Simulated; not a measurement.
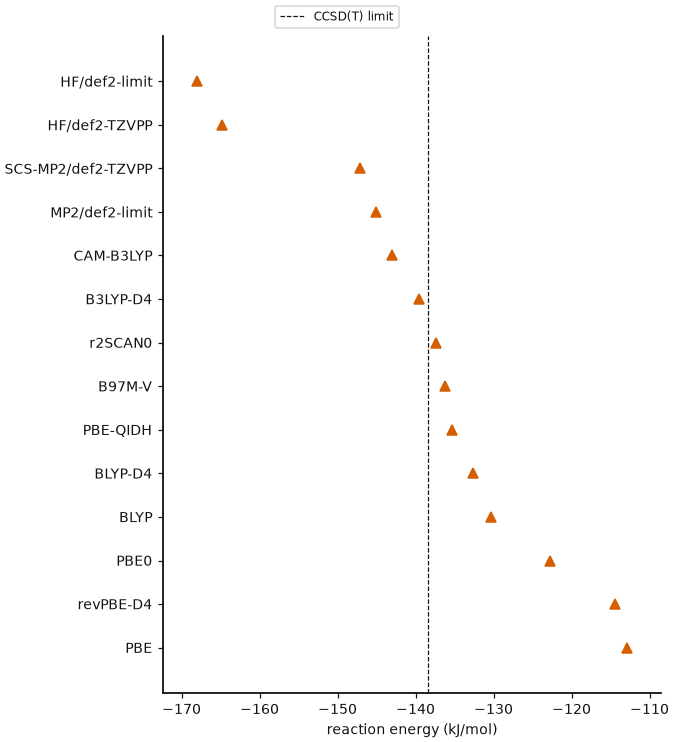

Electronic reaction energy of CH₇BFNSi (C[SiH2]B(N)F) + SiH₃OF (O[SiH2]F) → CH₇FOSi₂ (C[SiH2]O[SiH2]F) + BNH₃F (NBF) (SMILES in brackets) at several levels (functionals in def2-TZVPP unless a basis is named), isolated molecules at PBE0-D4 triple-zeta geometries, minima by their frequencies, no zero-point or thermal terms. The line is frozen-core CCSD(T) at the basis limit (MP2 extrapolated from triple and quadruple zeta, plus CCSD(T) less MP2 in a smaller set). PBE-QIDH holds a correlation term that converges slowly with the basis, so part of the distance to the limit is basis error. No dispersion term is added to CAM-B3LYP, r2SCAN0, PBE-QIDH, BLYP, PBE0 and PBE. The distance of SCS-MP2/def2-TZVPP to the limit includes basis error.

### What range do the values span, the line included?

From −168.0 kJ/mol (HF/def2-limit) to −112.9 kJ/mol (PBE).

### What do zero-point energy and temperature add?

Zero-point change −0.8 kJ/mol; at 298.15 K and 1 bar the CCSD(T) limit plus thermal terms gives an enthalpy of reaction of −139.3 and a free energy of −142.5 kJ/mol (harmonic PBE0-D4 modes, ideal gas).

Note: one conformer of each flexible molecule.
